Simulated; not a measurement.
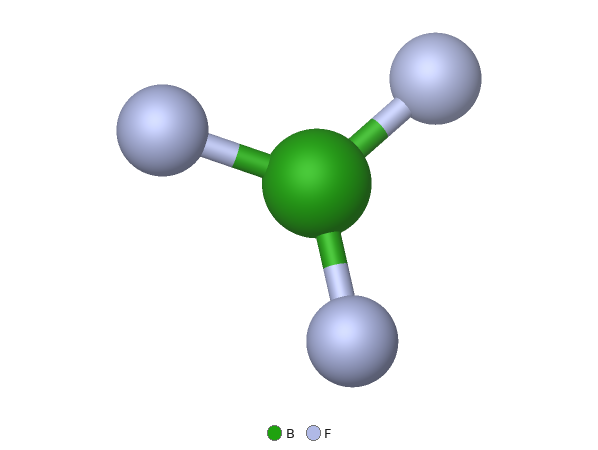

The geometry was computed by an optimisation with PBE0-D4/def2-TZVP. Properties computed with RKS PBE0-D4/def2-TZVPP.

Predict the main results.

The species is BF₃.
- HOMO energy (Kohn–Sham orbital): −12.22 eV
- LUMO energy (Kohn–Sham orbital): 0.46 eV
- HOMO–LUMO gap: 12.68 eV

Timing: the PBE0-D4/def2-TZVPP run behind this (4 atoms in its input) needed 0.3 s of wall time on 4 threads of AMD EPYC 9R45. The host was shared with other jobs. The program was a development build.
